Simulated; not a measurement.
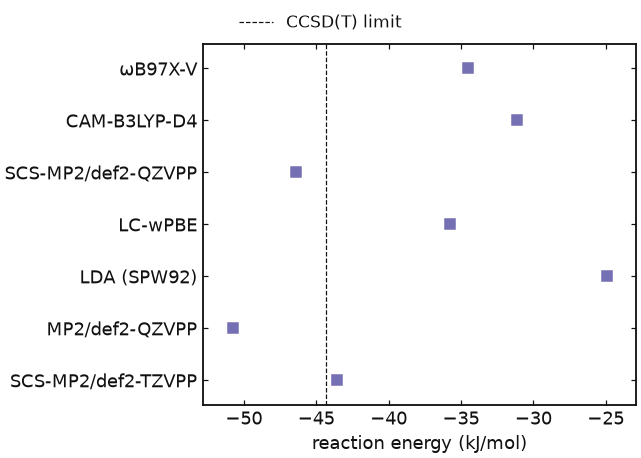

Electronic reaction energy of CH₄BClO (OCBCl) + H₂S (S) → CH₄BClS (SCBCl) + H₂O (O) (SMILES in brackets) at several levels (functionals in def2-TZVPP unless a basis is named), isolated molecules at PBE0-D4 triple-zeta geometries, minima by their frequencies, no zero-point or thermal terms. The line is frozen-core CCSD(T) at the basis limit (MP2 extrapolated from triple and quadruple zeta, plus CCSD(T) less MP2 in a smaller set). No dispersion term is added to LC-wPBE. The distance of SCS-MP2/def2-QZVPP, MP2/def2-QZVPP and SCS-MP2/def2-TZVPP to the limit includes basis error. The limit lies 4.8 kJ/mol from CCSD(T)/def2-TZVPP, so the line itself is uncertain by a part of that.

Q: Which level comes closest to the line (CCSD(T) limit), and which misses most?

A: Closest SCS-MP2/def2-TZVPP (−43.5 kJ/mol), against −44.3 kJ/mol; farthest LDA (SPW92) (−25.0 kJ/mol).

Q: What do zero-point energy and temperature add?

A: Zero-point change 2.8 kJ/mol; at 298.15 K and 1 bar the CCSD(T) limit plus thermal terms gives an enthalpy of reaction of −39.9 and a free energy of −43.5 kJ/mol (harmonic PBE0-D4 modes, ideal gas).

Known limits of this run: one conformer of each flexible molecule.
